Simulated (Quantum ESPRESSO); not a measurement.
# Electron bands of GeSe

A single layer of GeSe with a rectangular cell, 2.6 Å from its lowest to its highest nuclei; a = 4.264 Å and b = 3.978 Å in the plane. The plot shows bands calculated in Quantum ESPRESSO with the PBE functional and spin–orbit coupling (a plane-wave cutoff of 1578 eV). Dots are the computed points. Zero is the top of the valence band.

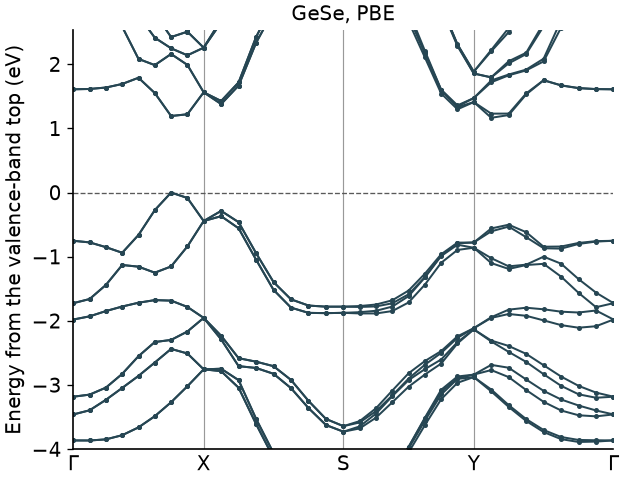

**Where on the path does the valence band peak?** Between X and Γ (about 25 % of the way from X).

**Where does the lowest empty state lie?** Between Y and Γ (about 12 % of the way from Y).

**Is the gap on this path direct, and how large is it?** Indirect, 1.17 eV; the smallest vertical gap is 1.19 eV.

PBE as a rule gives too small a gap, so the measured one is probably larger.

Wall times in the study that this comes from, which may hold more runs than are used here (Quantum ESPRESSO's pw.x, PBE, spin-orbit, GeSe, 4 atoms, cutoff 116 Ry), all on 8 MPI ranks of Arm Neoverse V2, shared host:

| run | k-mesh | wall time |
| --- | --- | --- |
| SCF | 8×8×1 | 10 min |
| bands at fixed density | – | 2.9 min |

Each time is that of one step. Some steps read the files of earlier runs, which need not all be listed here.

[This study's Quantum ESPRESSO runs used version 7.5.]
